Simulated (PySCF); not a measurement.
# C5H6F2: core binding energies at several levels of theory, part 2 of 3

PySCF 2.14.0. Atoms count from 0.

## Step 6: Core holes by ΔSCF: PBE, X2C

What the job is given:

```
{"job": {"kind": "xps", "xc": "PBE"}, "charge": 0, "multiplicity": 1}
C     -2.241593     0.310283     0.804249
C     -1.243791    -0.176664     0.074533
F     -1.272467    -1.442850    -0.353527
C     -0.010845     0.538310    -0.376543
C      1.247533    -0.104023     0.113510
C      2.248985    -0.584114    -0.615792
F      1.298288    -0.155841     1.448600
H     -2.206745     1.340138     1.157961
H     -3.098729    -0.314423     1.060009
H      0.012726     0.563143    -1.477217
H     -0.054706     1.577530    -0.015157
H      3.126164    -1.020498    -0.135888
H      2.198845    -0.548593    -1.703543
```

Method: delta-SCF UKS PBE, pcX-2 on the ionised atom, pcseg-1 elsewhere, spin-free X2C.

The program printed:

```text
ground state, core basis on atom 0 (C), 159 functions
  cycle   1  E = -393.41605084  |g| = 6.93e-01
  cycle   2  E = -393.16229372  |g| = 1.23e+00
  cycle   3  E = -393.49290690  |g| = 3.12e-01
  cycle   4  E = -393.52014164  |g| = 5.94e-02
  cycle   5  E = -393.52055353  |g| = 3.63e-02
  cycle   6  E = -393.52081717  |g| = 4.24e-03
  cycle   7  E = -393.52081942  |g| = 1.89e-03
  cycle   8  E = -393.52082045  |g| = 7.38e-04
  cycle   9  E = -393.52082048  |g| = 3.08e-04
  E(ground) = -393.52065489 Eh
hole in C 1s of atom 0
  cycle   1  E = -382.31325323  |g| = 1.52e+00
  cycle   2  E = -380.18672545  |g| = 2.26e+00
  cycle   3  E = -382.51230973  |g| = 8.10e-01
  cycle   4  E = -382.79323881  |g| = 4.29e-01
  cycle   5  E = -382.84887231  |g| = 2.42e-01
  cycle   6  E = -382.87085192  |g| = 1.19e-01
  cycle   7  E = -382.87794654  |g| = 2.97e-02
  cycle   8  E = -382.87838107  |g| = 6.09e-03
  cycle   9  E = -382.87839913  |g| = 3.84e-03
  cycle  10  E = -382.87840410  |g| = 8.89e-04
  cycle  11  E = -382.87840426  |g| = 3.64e-04
  E(ion) = -382.87821382 Eh   <S^2> = 0.7656   hole on atom = 1.000   binding energy = 289.596 eV
ground state, core basis on atom 1 (C), 159 functions
  cycle   1  E = -393.52532137  |g| = 7.91e-02
  cycle   2  E = -393.52422174  |g| = 7.65e-02
  cycle   3  E = -393.52467997  |g| = 5.92e-02
  cycle   4  E = -393.52548766  |g| = 1.98e-02
  cycle   5  E = -393.52557572  |g| = 1.39e-03
  cycle   6  E = -393.52557658  |g| = 7.01e-04
  cycle   7  E = -393.52557572  |g| = 2.07e-04
  E(ground) = -393.52548551 Eh
hole in C 1s of atom 1
  cycle   1  E = -382.22759226  |g| = 1.53e+00
  cycle   2  E = -378.44522388  |g| = 2.95e+00
  cycle   3  E = -382.11145062  |g| = 1.26e+00
  cycle   4  E = -382.63992097  |g| = 6.05e-01
  cycle   5  E = -382.76133479  |g| = 2.27e-01
  cycle   6  E = -382.77864257  |g| = 1.24e-01
  cycle   7  E = -382.78617165  |g| = 4.41e-02
  cycle   8  E = -382.78702773  |g| = 1.50e-02
  cycle   9  E = -382.78712270  |g| = 7.29e-03
  cycle  10  E = -382.78714898  |g| = 2.45e-03
  cycle  11  E = -382.78715343  |g| = 1.25e-03
  cycle  12  E = -382.78715484  |g| = 6.24e-04
  cycle  13  E = -382.78715593  |g| = 4.29e-04
  E(ion) = -382.78701104 Eh   <S^2> = 0.7771   hole on atom = 1.000   binding energy = 292.209 eV
ground state, core basis on atom 2 (F), 159 functions
  cycle   1  E = -393.56939306  |g| = 1.40e-01
  cycle   2  E = -393.56828777  |g| = 9.69e-02
  cycle   3  E = -393.56821010  |g| = 9.85e-02
  cycle   4  E = -393.56965526  |g| = 1.49e-02
  cycle   5  E = -393.56971627  |g| = 1.42e-03
  cycle   6  E = -393.56971748  |g| = 8.67e-04
  cycle   7  E = -393.56971663  |g| = 1.94e-04
  E(ground) = -393.56951897 Eh
hole in F 1s of atom 2
  cycle   1  E = -367.23284290  |g| = 2.62e+00
  cycle   2  E = -365.12642243  |g| = 2.87e+00
  cycle   3  E = -365.34157392  |g| = 1.76e+00
  cycle   4  E = -366.37798681  |g| = 1.35e+00
  cycle   5  E = -368.07186776  |g| = 3.41e-01
  cycle   6  E = -368.08688138  |g| = 3.29e-01
  cycle   7  E = -368.13688149  |g| = 8.94e-02
  cycle   8  E = -368.14086460  |g| = 5.18e-02
  cycle   9  E = -368.14155351  |g| = 3.76e-02
  cycle  10  E = -368.14232988  |g| = 9.98e-03
  cycle  11  E = -368.14237325  |g| = 2.97e-03
  cycle  12  E = -368.14237586  |g| = 1.26e-03
  cycle  13  E = -368.14237706  |g| = 1.73e-04
  E(ion) = -368.14253399 Eh   <S^2> = 0.7543   hole on atom = 1.000   binding energy = 691.904 eV
ground state, core basis on atom 3 (C), 159 functions
  cycle   1  E = -393.51923486  |g| = 9.03e-02
  cycle   2  E = -393.51767657  |g| = 1.11e-01
  cycle   3  E = -393.51946408  |g| = 3.92e-02
  cycle   4  E = -393.51967953  |g| = 1.58e-02
  cycle   5  E = -393.51974764  |g| = 2.26e-03
  cycle   6  E = -393.51974815  |g| = 4.82e-04
  E(ground) = -393.51959385 Eh
hole in C 1s of atom 3
  cycle   1  E = -382.27752854  |g| = 1.53e+00
  cycle   2  E = -380.91714121  |g| = 2.26e+00
  cycle   3  E = -382.63452161  |g| = 6.37e-01
  cycle   4  E = -382.68496705  |g| = 5.33e-01
  cycle   5  E = -382.82426717  |g| = 1.33e-01
  cycle   6  E = -382.83044079  |g| = 5.73e-02
  cycle   7  E = -382.83163157  |g| = 1.20e-02
  cycle   8  E = -382.83170115  |g| = 1.82e-03
  cycle   9  E = -382.83170228  |g| = 3.33e-04
  E(ion) = -382.83148224 Eh   <S^2> = 0.7600   hole on atom = 1.000   binding energy = 290.838 eV
```

It took 37 s on 1 thread of Arm Neoverse N1, shared host; peak memory 0.61 GiB.

The holes in one table. −ε is the ground-state orbital energy:

| hole | stands for | environment | ΔSCF (eV) | −ε (eV) | ⟨S²⟩ |
| --- | --- | --- | --- | --- | --- |
| C1s on C0 | C0, C5 | terminal =CH2 carbon | 289.60 | 269.1 | 0.766 |
| C1s on C1 | C1, C4 | fully substituted alkene carbon | 292.21 | 271.6 | 0.777 |
| F1s on F2 | F2, F6 | vinylic fluorine | 691.90 | 661.0 | 0.754 |
| C1s on C3 | C3 | allylic sp3 CH2 | 290.84 | 270.0 | 0.760 |

Each hole run stands for the others of its class of like atoms.

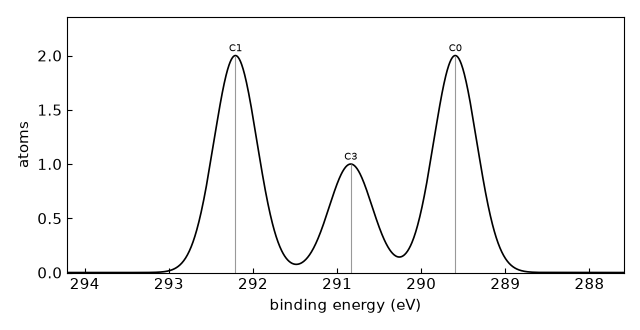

The C1s photoelectron lines, weighted by the number of atoms. Lines are broadened to a width of 0.60 eV (Gaussian).

## Step 7: Core holes by ΔSCF: HF, X2C

Settings changed since step 6:

```diff
@@ -1,2 +1,2 @@
-{"job": {"kind": "xps", "xc": "PBE"}, "charge": 0, "multiplicity": 1}
+{"job": {"kind": "xps", "xc": "HF"}, "charge": 0, "multiplicity": 1}
 C     -2.241593     0.310283     0.804249
```

With the program's defaults for keys left out, this is: delta-SCF UKS HF, pcX-2 on the ionised atom, pcseg-1 elsewhere, spin-free X2C.

The program printed:

```text
ground state, core basis on atom 0 (C), 159 functions
  cycle   1  E = -391.66852646  |g| = 7.33e-01
  cycle   2  E = -391.77250956  |g| = 4.25e-01
  cycle   3  E = -391.80749152  |g| = 7.65e-02
  cycle   4  E = -391.80961910  |g| = 1.61e-02
  cycle   5  E = -391.80971694  |g| = 4.51e-03
  cycle   6  E = -391.80972977  |g| = 1.88e-03
  cycle   7  E = -391.80973174  |g| = 5.30e-04
  cycle   8  E = -391.80973190  |g| = 2.48e-04
  E(ground) = -391.80973190 Eh
hole in C 1s of atom 0
  cycle   1  E = -380.56869011  |g| = 1.49e+00
  cycle   2  E = -380.91350530  |g| = 8.18e-01
  cycle   3  E = -381.12953925  |g| = 1.20e-01
  cycle   4  E = -381.13652024  |g| = 3.75e-02
  cycle   5  E = -381.13764450  |g| = 2.06e-02
  cycle   6  E = -381.13867157  |g| = 1.24e-02
  cycle   7  E = -381.13908602  |g| = 8.67e-03
  cycle   8  E = -381.13942925  |g| = 5.82e-03
  cycle   9  E = -381.13963497  |g| = 2.22e-03
  cycle  10  E = -381.13965865  |g| = 1.04e-03
  cycle  11  E = -381.13966198  |g| = 4.91e-04
  E(ion) = -381.13966198 Eh   <S^2> = 0.8440   hole on atom = 1.000   binding energy = 290.347 eV
ground state, core basis on atom 1 (C), 159 functions
  cycle   1  E = -391.81695145  |g| = 3.51e-02
  cycle   2  E = -391.81712147  |g| = 9.87e-03
  cycle   3  E = -391.81713998  |g| = 4.85e-03
  cycle   4  E = -391.81714534  |g| = 5.81e-04
  cycle   5  E = -391.81714554  |g| = 2.27e-04
  E(ground) = -391.81714554 Eh
hole in C 1s of atom 1
  cycle   1  E = -380.47608962  |g| = 1.50e+00
  cycle   2  E = -380.74501228  |g| = 9.55e-01
  cycle   3  E = -381.03302211  |g| = 1.56e-01
  cycle   4  E = -381.04442497  |g| = 4.68e-02
  cycle   5  E = -381.04624231  |g| = 2.73e-02
  cycle   6  E = -381.04796221  |g| = 2.13e-02
  cycle   7  E = -381.04960457  |g| = 1.81e-02
  cycle   8  E = -381.05189907  |g| = 1.48e-02
  cycle   9  E = -381.05393455  |g| = 6.29e-03
  cycle  10  E = -381.05416653  |g| = 2.69e-03
  cycle  11  E = -381.05419560  |g| = 1.69e-03
  cycle  12  E = -381.05420691  |g| = 1.46e-03
  cycle  13  E = -381.05421460  |g| = 1.41e-03
  cycle  14  E = -381.05422453  |g| = 1.37e-03
  cycle  15  E = -381.05424246  |g| = 1.33e-03
  cycle  16  E = -381.05428579  |g| = 1.24e-03
  cycle  17  E = -381.05435916  |g| = 8.86e-04
  cycle  18  E = -381.05439349  |g| = 5.16e-04
  cycle  19  E = -381.05438609  |g| = 5.03e-04
  cycle  20  E = -381.05439392  |g| = 8.21e-05
  E(ion) = -381.05439392 Eh   <S^2> = 1.1268   hole on atom = 1.000   binding energy = 292.869 eV
ground state, core basis on atom 2 (F), 159 functions
  cycle   1  E = -391.86310719  |g| = 4.04e-02
  cycle   2  E = -391.86322563  |g| = 1.00e-02
  cycle   3  E = -391.86324010  |g| = 5.33e-03
  cycle   4  E = -391.86324440  |g| = 7.56e-04
  cycle   5  E = -391.86324473  |g| = 2.11e-04
  E(ground) = -391.86324473 Eh
hole in F 1s of atom 2
  cycle   1  E = -365.52894988  |g| = 2.56e+00
  cycle   2  E = -366.19333349  |g| = 1.17e+00
  cycle   3  E = -366.42412928  |g| = 8.88e-02
  cycle   4  E = -366.42658553  |g| = 2.55e-02
  cycle   5  E = -366.42691810  |g| = 1.12e-02
  cycle   6  E = -366.42703804  |g| = 4.42e-03
  cycle   7  E = -366.42705497  |g| = 1.49e-03
  cycle   8  E = -366.42705912  |g| = 1.05e-03
  cycle   9  E = -366.42706259  |g| = 9.76e-04
  cycle  10  E = -366.42706578  |g| = 9.56e-04
  cycle  11  E = -366.42707204  |g| = 9.36e-04
  cycle  12  E = -366.42709745  |g| = 8.55e-04
  cycle  13  E = -366.42716297  |g| = 6.27e-04
  cycle  14  E = -366.42717006  |g| = 3.68e-04
  E(ion) = -366.42717006 Eh   <S^2> = 0.7815   hole on atom = 1.000   binding energy = 692.151 eV
ground state, core basis on atom 3 (C), 159 functions
  cycle   1  E = -391.80943282  |g| = 5.85e-02
  cycle   2  E = -391.80978882  |g| = 3.36e-02
  cycle   3  E = -391.80996023  |g| = 3.37e-03
  cycle   4  E = -391.80996334  |g| = 6.18e-04
  cycle   5  E = -391.80996352  |g| = 2.19e-04
  E(ground) = -391.80996352 Eh
hole in C 1s of atom 3
  cycle   1  E = -380.53469053  |g| = 1.50e+00
  cycle   2  E = -380.88257727  |g| = 7.69e-01
  cycle   3  E = -381.07835917  |g| = 1.26e-01
  cycle   4  E = -381.08492208  |g| = 3.76e-02
  cycle   5  E = -381.08570014  |g| = 1.63e-02
  cycle   6  E = -381.08615134  |g| = 9.33e-03
  cycle   7  E = -381.08636727  |g| = 4.37e-03
  cycle   8  E = -381.08643035  |g| = 3.07e-03
  cycle   9  E = -381.08646334  |g| = 2.90e-03
  cycle  10  E = -381.08649002  |g| = 2.88e-03
  cycle  11  E = -381.08651673  |g| = 2.88e-03
  cycle  12  E = -381.08650867  |g| = 2.88e-03
  cycle  13  E = -381.08622527  |g| = 2.84e-03
  cycle  14  E = -381.08534771  |g| = 4.08e-03
  cycle  15  E = -381.08093860  |g| = 2.51e-02
  cycle  16  E = -381.08418082  |g| = 9.32e-03
  cycle  17  E = -381.08434639  |g| = 8.61e-03
  cycle  18  E = -381.08416364  |g| = 9.44e-03
  cycle  19  E = -381.08440444  |g| = 8.63e-03
  cycle  20  E = -381.08478656  |g| = 6.95e-03
  cycle  21  E = -381.08566736  |g| = 4.01e-03
  cycle  22  E = -381.08691112  |g| = 6.96e-03
  cycle  23  E = -381.08694510  |g| = 7.24e-03
  cycle  24  E = -381.08735486  |g| = 1.34e-02
  cycle  25  E = -381.08722066  |g| = 6.84e-03
  cycle  26  E = -381.08499973  |g| = 4.22e-03
  cycle  27  E = -381.08699356  |g| = 2.94e-03
  cycle  28  E = -381.08740649  |g| = 4.01e-03
  cycle  29  E = -381.08606602  |g| = 5.23e-03
  cycle  30  E = -381.08671627  |g| = 5.00e-03
  cycle  31  E = -381.08447410  |g| = 2.24e-02
  cycle  32  E = -381.08581647  |g| = 1.80e-02
  cycle  33  E = -381.08708467  |g| = 9.97e-03
  cycle  34  E = -381.08739239  |g| = 4.96e-03
  cycle  35  E = -381.08746810  |g| = 2.14e-03
  cycle  36  E = -381.08748919  |g| = 3.11e-04
  cycle  37  E = -381.08749233  |g| = 6.44e-05
  E(ion) = -381.08749233 Eh   <S^2> = 0.9553   hole on atom = 1.000   binding energy = 291.773 eV
```

Wall time 63 s (1 thread of Arm Neoverse N1, shared host); peak memory 0.61 GiB.

The holes in one table. −ε is the ground-state orbital energy:

| hole | stands for | environment | ΔSCF (eV) | −ε (eV) | ⟨S²⟩ |
| --- | --- | --- | --- | --- | --- |
| C1s on C0 | C0, C5 | terminal =CH2 carbon | 290.35 | 305.9 | 0.844 |
| C1s on C1 | C1, C4 | fully substituted alkene carbon | 292.87 (doubtful) | 308.6 | 1.127 |
| F1s on F2 | F2, F6 | vinylic fluorine | 692.15 | 716.6 | 0.782 |
| C1s on C3 | C3 | allylic sp3 CH2 | 291.77 (doubtful) | 306.8 | 0.955 |

Each hole run stands for the others of its class of like atoms.

Doubtful: the ion did not converge, its hole moved, or its ⟨S²⟩ is well above 0.75.

## Step 8: Core holes by ΔSCF: SCAN, X2C

Settings changed since step 7:

```diff
@@ -1,2 +1,2 @@
-{"job": {"kind": "xps", "xc": "HF"}, "charge": 0, "multiplicity": 1}
+{"job": {"kind": "xps", "basis": "pcX-1"}, "charge": 0, "multiplicity": 1}
 C     -2.241593     0.310283     0.804249
```

With the program's defaults for keys left out, this is: delta-SCF UKS SCAN, pcX-1 on the ionised atom, pcseg-1 elsewhere, spin-free X2C.

The program printed:

```text
ground state, core basis on atom 0 (C), 138 functions
  cycle   1  E = -393.70860568  |g| = 6.61e-01
  cycle   2  E = -393.57584844  |g| = 1.01e+00
  cycle   3  E = -393.78463279  |g| = 2.20e-01
  cycle   4  E = -393.79784264  |g| = 5.22e-02
  cycle   5  E = -393.79825161  |g| = 3.11e-02
  cycle   6  E = -393.79845155  |g| = 3.53e-03
  cycle   7  E = -393.79845461  |g| = 1.41e-03
  cycle   8  E = -393.79845395  |g| = 4.78e-04
  E(ground) = -393.80055352 Eh
hole in C 1s of atom 0
  cycle   1  E = -382.55523544  |g| = 1.50e+00
  cycle   2  E = -380.77337119  |g| = 2.03e+00
  cycle   3  E = -382.78069675  |g| = 7.85e-01
  cycle   4  E = -383.06448592  |g| = 3.50e-01
  cycle   5  E = -383.10122712  |g| = 2.10e-01
  cycle   6  E = -383.11894381  |g| = 9.17e-02
  cycle   7  E = -383.12298993  |g| = 2.34e-02
  cycle   8  E = -383.12326860  |g| = 6.55e-03
  cycle   9  E = -383.12329905  |g| = 3.67e-03
  cycle  10  E = -383.12330713  |g| = 2.31e-03
  cycle  11  E = -383.12331165  |g| = 8.27e-04
  cycle  12  E = -383.12331218  |g| = 6.65e-04
  cycle  13  E = -383.12331361  |g| = 2.31e-04
  E(ion) = -383.12529596 Eh   <S^2> = 0.7792   hole on atom = 1.000   binding energy = 290.489 eV
ground state, core basis on atom 1 (C), 138 functions
  cycle   1  E = -393.79711355  |g| = 5.28e-02
  cycle   2  E = -393.79474679  |g| = 1.07e-01
  cycle   3  E = -393.79771093  |g| = 1.14e-02
  cycle   4  E = -393.79773537  |g| = 6.64e-03
  cycle   5  E = -393.79774260  |g| = 1.84e-03
  cycle   6  E = -393.79774304  |g| = 5.90e-04
  cycle   7  E = -393.79774385  |g| = 2.00e-04
  E(ground) = -393.79993916 Eh
hole in C 1s of atom 1
  cycle   1  E = -382.45757922  |g| = 1.51e+00
  cycle   2  E = -379.15703443  |g| = 2.70e+00
  cycle   3  E = -382.44847188  |g| = 1.16e+00
  cycle   4  E = -382.91144135  |g| = 5.24e-01
  cycle   5  E = -383.00889253  |g| = 1.78e-01
  cycle   6  E = -383.02006561  |g| = 7.98e-02
  cycle   7  E = -383.02320885  |g| = 2.76e-02
  cycle   8  E = -383.02365723  |g| = 1.07e-02
  cycle   9  E = -383.02379295  |g| = 8.23e-03
  cycle  10  E = -383.02388910  |g| = 5.86e-03
  cycle  11  E = -383.02396771  |g| = 3.39e-03
  cycle  12  E = -383.02399700  |g| = 2.39e-03
  cycle  13  E = -383.02400740  |g| = 1.20e-03
  cycle  14  E = -383.02400915  |g| = 7.44e-04
  cycle  15  E = -383.02401083  |g| = 4.87e-04
  E(ion) = -383.02647409 Eh   <S^2> = 0.8417   hole on atom = 1.000   binding energy = 293.161 eV
ground state, core basis on atom 2 (F), 138 functions
  cycle   1  E = -393.79487581  |g| = 4.44e-02
  cycle   2  E = -393.79410941  |g| = 6.34e-02
  cycle   3  E = -393.79506491  |g| = 1.76e-02
  cycle   4  E = -393.79512819  |g| = 1.01e-02
  cycle   5  E = -393.79515080  |g| = 1.49e-03
  cycle   6  E = -393.79515010  |g| = 5.01e-04
  cycle   7  E = -393.79515273  |g| = 2.17e-04
  E(ground) = -393.79872036 Eh
hole in F 1s of atom 2
  cycle   1  E = -367.43217646  |g| = 2.57e+00
  cycle   2  E = -365.77792465  |g| = 2.60e+00
  cycle   3  E = -367.35959375  |g| = 1.26e+00
  cycle   4  E = -368.25865677  |g| = 3.64e-01
  cycle   5  E = -368.27387693  |g| = 2.75e-01
  cycle   6  E = -368.30937700  |g| = 1.01e-01
  cycle   7  E = -368.31416149  |g| = 1.99e-02
  cycle   8  E = -368.31434332  |g| = 7.42e-03
  cycle   9  E = -368.31437452  |g| = 3.51e-03
  cycle  10  E = -368.31438363  |g| = 1.38e-03
  cycle  11  E = -368.31438764  |g| = 1.10e-03
  cycle  12  E = -368.31439114  |g| = 9.70e-04
  cycle  13  E = -368.31439847  |g| = 7.76e-04
  cycle  14  E = -368.31440718  |g| = 4.78e-04
  E(ion) = -368.32415386 Eh   <S^2> = 0.7594   hole on atom = 1.000   binding energy = 693.198 eV
ground state, core basis on atom 3 (C), 138 functions
  cycle   1  E = -393.79793014  |g| = 3.85e-02
  cycle   2  E = -393.79768574  |g| = 5.06e-02
  cycle   3  E = -393.79816113  |g| = 1.04e-02
  cycle   4  E = -393.79817635  |g| = 5.82e-03
  cycle   5  E = -393.79818594  |g| = 1.67e-03
  cycle   6  E = -393.79818655  |g| = 2.69e-04
  E(ground) = -393.80003838 Eh
hole in C 1s of atom 3
  cycle   1  E = -382.51742693  |g| = 1.51e+00
  cycle   2  E = -381.62124733  |g| = 1.95e+00
  cycle   3  E = -382.92472804  |g| = 5.61e-01
  cycle   4  E = -382.99333342  |g| = 3.98e-01
  cycle   5  E = -383.07187711  |g| = 9.10e-02
  cycle   6  E = -383.07459259  |g| = 4.61e-02
  cycle   7  E = -383.07534810  |g| = 9.92e-03
  cycle   8  E = -383.07540385  |g| = 3.60e-03
  cycle   9  E = -383.07542793  |g| = 2.10e-03
  cycle  10  E = -383.07544515  |g| = 2.03e-03
  cycle  11  E = -383.07545748  |g| = 1.84e-03
  cycle  12  E = -383.07547664  |g| = 1.60e-03
  cycle  13  E = -383.07552285  |g| = 1.19e-03
  cycle  14  E = -383.07553946  |g| = 1.04e-03
  cycle  15  E = -383.07553855  |g| = 7.27e-04
  cycle  16  E = -383.07554014  |g| = 7.41e-04
  cycle  17  E = -383.07554208  |g| = 3.69e-04
  E(ion) = -383.07684517 Eh   <S^2> = 0.7821   hole on atom = 1.000   binding energy = 291.793 eV
```

It took 52 s on 1 thread of Arm Neoverse N1, shared host; peak memory 0.61 GiB.

Binding energies by hole, beside the orbital energy of the ground state; the difference holds orbital relaxation and, for a density functional, its self-interaction error:

| hole | stands for | environment | ΔSCF (eV) | −ε (eV) | ⟨S²⟩ |
| --- | --- | --- | --- | --- | --- |
| C1s on C0 | C0, C5 | terminal =CH2 carbon | 290.49 | 273.6 | 0.779 |
| C1s on C1 | C1, C4 | fully substituted alkene carbon | 293.16 | 276.2 | 0.842 |
| F1s on F2 | F2, F6 | vinylic fluorine | 693.20 | 666.9 | 0.759 |
| C1s on C3 | C3 | allylic sp3 CH2 | 291.79 | 274.6 | 0.782 |

Each hole run stands for the others of its class of like atoms.

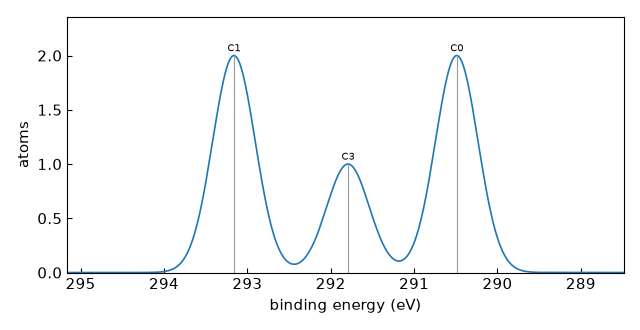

The C1s photoelectron lines, weighted by the number of atoms. Lines are broadened to a width of 0.60 eV (Gaussian).

[end of part 2 of 3]
